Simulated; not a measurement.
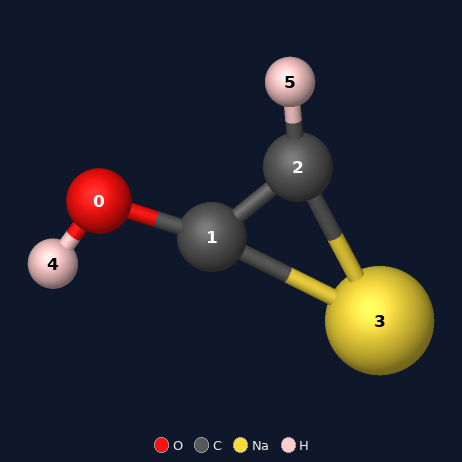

The picture shows the input geometry. Atoms are numbered from 0, in the order of the input.

Input file:

```yaml
crystal:
  periodic: [false, false, false]
  atoms:
    - {symbol: O, position_ang: [-0.510007, 1.318357, -0.639930]}
    - {symbol: C, position_ang: [0.007668, 0.092505, -0.072153]}
    - {symbol: C, position_ang: [1.215792, -0.350296, -0.489069]}
    - {symbol: Na, position_ang: [0.528540, -1.883073, 1.036035]}
    - {symbol: H, position_ang: [-1.366893, 1.427356, -0.197820]}
    - {symbol: H, position_ang: [1.866713, 0.151722, -1.247566]}
basis:
  gaussian: {orbitals: def2-TZVPD}
total_charge: -1
hamiltonian: {xc: pbe0, dispersion: d4}
relax: {f_tol: 0.005, max_steps: 200}
```

It was started with:

```sh
dft run in.yaml --threads 2 --pin off --events-out ev --progress --plain --max-ram 4352MiB
```

Output (its end):

```
mean field -8560.64068027 eV, -314.5977423892 hartree, gradient 1.1e-5 eV, S^2 0.000000; 4 other end points of the search recorded, 0 dependent functions left out
the calculation of the forces begins
reference -8560.64072803 eV, -314.5977441445 hartree; 17, 17 occupied and 150, 150 virtual orbitals, 964 factors
Total energy: -8560.73110302 eV, -314.6010653640 hartree
Atom 0 at    -0.509328     1.279277    -0.612415 Å, force     0.001239    -0.000063    -0.000984 eV/Å
Atom 1 at     0.101374     0.098719    -0.133441 Å, force    -0.000312    -0.000285     0.000239 eV/Å
Atom 2 at     1.283111    -0.377645    -0.510028 Å, force     0.000360     0.000835    -0.000791 eV/Å
Atom 3 at     0.379830    -1.789838     1.058990 Å, force    -0.000188    -0.000248     0.000302 eV/Å
Atom 4 at    -1.342462     1.326759    -0.140121 Å, force    -0.000830    -0.000016     0.000796 eV/Å
Atom 5 at     1.829289     0.219299    -1.273488 Å, force    -0.000268    -0.000223     0.000438 eV/Å
Dipole moment:    -0.019907    -0.496557     0.369840 e Å
```

Cost: the PBE0-D4/def2-TZVPD run behind this (6 atoms in its input) took 53 s of wall time on 2 threads of Arm Neoverse V2. The host was shared, so the time is rough. The program was a development build.
